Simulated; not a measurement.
BH3OF2: several calculations on one system

Part 1: Relaxation

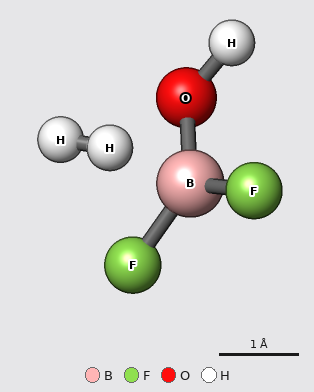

Starting structure of BH₃OF₂. A ball-and-stick model, seen from a free direction.

The run was meant to prepare an end point of a later path (reaction) calculation, from a guessed geometry; whether the relaxed structure still is that end point isn't judged here.

Method: RKS r2SCANh/def2-SVP.

Input file:
```yaml
crystal:
  periodic: [false, false, false]
  atoms:
    - { symbol: B, position_ang: [-0.086188, -0.307892, -0.046534] }
    - { symbol: F, position_ang: [0.022662, -0.592229, 1.244379] }
    - { symbol: O, position_ang: [0.959948, -0.393102, -0.884233] }
    - { symbol: H, position_ang: [1.77772, -0.64681, -0.450792] }
    - { symbol: F, position_ang: [-1.272627, 0.012072, -0.52106] }
    - { symbol: H, position_ang: [0.138786, 1.968874, 0.660823] }
    - { symbol: H, position_ang: [0.178001, 1.532687, 1.226717] }
basis:
  gaussian: { orbitals: def2-SVP }
hamiltonian:
  xc: r2scanh
relax:
  f_tol: 0.03
  max_steps: 50
output:
  orbitals: {}
```

Run as
```bash
dft run input.yaml --threads 2 --pin off --max-ram 3072MiB --backend cpu --events-out ev --progress --plain --runs-dir out
```

### What does the optimiser find from here?

After 4 accepted moves (5 points after the start) the energy has fallen by 11.0 kJ/mol. The largest force component goes from 1.3 to 0.016 eV/Å. The line search rejected the trial step at point 3 of the run, counted from 0. The largest move after the best rigid fit is that of H7, 0.36 Å. By element the largest moves are H 0.36 Å, F 0.23 Å, B 0.17 Å, O 0.07 Å. Among the contacts that change: H6–H7 0.716 → 0.757 Å.

Final geometry:

```xyz
7

B    -0.1018   -0.4626   -0.1021
F    -0.0042   -0.8122    1.1754
O     0.9620   -0.4543   -0.9201
H     1.7781   -0.7111   -0.4804
F    -1.2867   -0.1302   -0.5709
H     0.1748    2.2879    0.7528
H     0.1962    1.8562    1.3747
```

After the run, drawn alike:

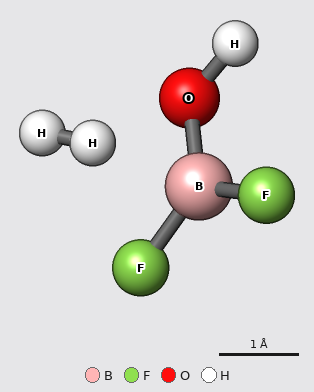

Part 2: Relaxation

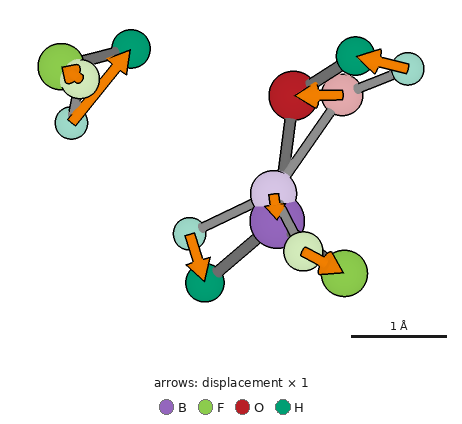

This is a relaxation of BH3OF2. The starting structure is drawn faded, the final one solid; orange arrows show the displacements, at their true length. The two geometries are superimposed by the best rigid fit.

A ball-and-stick model, seen face on.

The run was meant to prepare an end point of a later path (reaction) calculation, from a guessed geometry; whether the relaxed structure still is that end point isn't judged here.

Theory: RKS r2SCANh/def2-SVP.

The input:
```yaml
crystal:
  periodic: [false, false, false]
  atoms:
    - { symbol: B, position_ang: [0.093245, 0.420649, -0.389262] }
    - { symbol: F, position_ang: [-0.066858, 0.035484, 2.095651] }
    - { symbol: O, position_ang: [1.314603, -0.082893, -0.633546] }
    - { symbol: H, position_ang: [1.285113, -0.97984, -0.99373] }
    - { symbol: F, position_ang: [-1.003733, -0.250222, -0.722862] }
    - { symbol: H, position_ang: [0.012137, 1.527783, 0.059519] }
    - { symbol: H, position_ang: [0.083793, 0.902639, 1.81353] }
basis:
  gaussian: { orbitals: def2-SVP }
hamiltonian:
  xc: r2scanh
relax:
  f_tol: 0.03
  max_steps: 50
```

Launched with:
```bash
dft run input.yaml --threads 2 --pin off --max-ram 3072MiB --backend cpu --events-out ev --progress --plain --runs-dir out
```

### Which element moves most?

Hydrogen: up to 1.00 Å, against 0.54 Å for oxygen.

### Describe the change and its energy.

After 26 accepted moves (32 points after the start) the energy has fallen by 0.121 eV. Largest force component: 0.31 eV/Å at the start, 0.0054 eV/Å at the end. The line search rejected the trial steps at points 3, 7, 9, 14, 18, 31 of the run, counted from 0. The atom that moves furthest after the best rigid fit is H7 (1.00 Å). Largest moves by element: H 1.00 Å, O 0.54 Å, F 0.52 Å, B 0.29 Å. Near-neighbour distances that change, for instance: B1–O3 1.343 → 1.359 Å, F2–H7 0.924 → 0.930 Å, B1–F5 1.328 → 1.324 Å. Among the angles between lasting bonds that change: O3–B1–F5 121.0° → 119.0°.

Part 3: Path

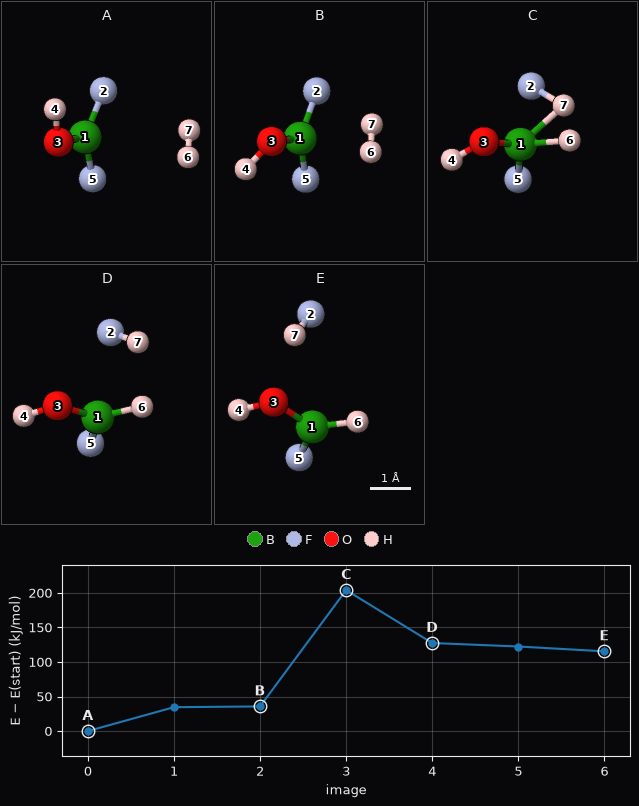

A search for the minimum-energy path of BH$_{3}$OF$_{2}$, made up at the start of BHOF$_{2}$ and H2 by the nudged elastic band. Images are numbered from 0 (start) to 6 (end). Frames A to E are images 0, 2, 3, 4, 6. Style: ball-and-stick. Shown from a free direction.

Theory: RKS r2SCANh/def2-SVP.

The input:
```yaml
crystal:
  periodic: [false, false, false]
  atoms:
    - { symbol: B, position_ang: [-0.10182, -0.463282, -0.10034] }
    - { symbol: F, position_ang: [-0.003394, -0.809997, 1.177915] }
    - { symbol: O, position_ang: [0.961395, -0.456639, -0.919075] }
    - { symbol: H, position_ang: [1.777797, -0.71236, -0.479309] }
    - { symbol: F, position_ang: [-1.287139, -0.132153, -0.569142] }
    - { symbol: H, position_ang: [0.174788, 2.289147, 0.748194] }
    - { symbol: H, position_ang: [0.196676, 1.858883, 1.371056] }
basis:
  gaussian: { orbitals: def2-SVP }
hamiltonian:
  xc: r2scanh
neb:
  order_check: false
  images: 5
  f_tol: 0.05
  max_iterations: 60
  final_atoms:
    - { symbol: B, position_ang: [-0.20492517, 0.59136265, -0.48318225] }
    - { symbol: F, position_ang: [0.34800695, 0.01022145, 2.28613911] }
    - { symbol: O, position_ang: [1.05023428, 0.11753336, -0.26812287] }
    - { symbol: H, position_ang: [1.17718732, -0.77221391, -0.62464264] }
    - { symbol: F, position_ang: [-1.07801494, -0.17030534, -1.12465154] }
    - { symbol: H, position_ang: [-0.49593905, 1.69182332, -0.11653578] }
    - { symbol: H, position_ang: [0.92175361, 0.10517747, 1.56029497] }
  initial_path:
    images:
      - { positions_ang: [[-0.10182, -0.463282, -0.10034], [-0.003394, -0.809997, 1.177915], [0.961395, -0.456639, -0.919075], [1.777797, -0.71236, -0.479309], [-1.287139, -0.132153, -0.569142], [0.174788, 2.289147, 0.748194], [0.196676, 1.858883, 1.371056]] }
      - { positions_ang: [[-0.06815059, -0.30998423, -0.06502784], [0.00231806, -0.5326467, 1.34372308], [1.04562726, -0.3079085, -0.84938134], [1.69037327, -0.79613622, -0.60387943], [-1.24129752, -0.09373219, -0.59419006], [0.13840301, 1.99816461, 0.64988228], [0.15102952, 1.61584222, 1.34817231]] }
      - { positions_ang: [[-0.03448118, -0.15668646, -0.02971568], [0.00803011, -0.25529639, 1.50953116], [1.12985952, -0.15917801, -0.77968767], [1.60294953, -0.87991243, -0.72844987], [-1.19545603, -0.05531138, -0.61923812], [0.10201802, 1.70718222, 0.55157055], [0.10538303, 1.37280145, 1.32528863]] }
      - { positions_ang: [[-0.00081177, -0.00338869, 0.00559649], [0.01374217, 0.02205391, 1.67533924], [1.21409178, -0.01044751, -0.70999401], [1.5155258, -0.96368865, -0.8530203], [-1.14961455, -0.01689057, -0.64428618], [0.06563303, 1.41619983, 0.45325883], [0.05973655, 1.12976067, 1.30240494]] }
      - { positions_ang: [[-0.06884957, 0.19486176, -0.15732976], [0.12516376, 0.01810976, 1.87893919], [1.15947261, 0.03221278, -0.56270363], [1.40274631, -0.89986374, -0.77689442], [-1.12574801, -0.06802882, -0.80440797], [-0.12155766, 1.50807433, 0.26332729], [0.34707557, 0.78823293, 1.38836829]] }
      - { positions_ang: [[-0.13688737, 0.39311221, -0.32025601], [0.23658535, 0.0141656, 2.08253915], [1.10485344, 0.07487307, -0.41541325], [1.28996681, -0.83603883, -0.70076853], [-1.10188148, -0.11916708, -0.96452975], [-0.30874836, 1.59994883, 0.07339576], [0.63441459, 0.4467052, 1.47433163]] }
      - { positions_ang: [[-0.20492517, 0.59136265, -0.48318225], [0.34800695, 0.01022145, 2.28613911], [1.05023428, 0.11753336, -0.26812287], [1.17718732, -0.77221391, -0.62464264], [-1.07801494, -0.17030534, -1.12465154], [-0.49593905, 1.69182332, -0.11653578], [0.92175361, 0.10517747, 1.56029497]] }
```

Launched with:
```bash
dft run input.yaml --threads 2 --pin off --max-ram 3072MiB --backend cpu --events-out ev --progress --plain --runs-dir out
```

> Read off the barrier and say what moves.

The highest point, image 3, lies 204.1 kJ/mol above the start and 88.6 kJ/mol above the end; the end is at +115.5 kJ/mol relative to the start. Breaking: B1–F2 (1.33 → 1.65 at the top → 2.88 Å), H6–H7 (0.76 → 1.05 at the top → 2.71 Å). Forming: B1–H6 (2.89 → 1.35 at the top → 1.20 Å), F2–H7 (2.68 → 1.16 at the top → 0.93 Å). The band is converged.

Limits of the set-up: the start holds two separate molecules, 2.7 Å apart at their closest, whose relative position is a soft coordinate and is computed without a dispersion correction.

Cost: 2.2 min on 2 threads of Arm Neoverse V2, with other jobs on the host, peak memory 0.14 GiB.
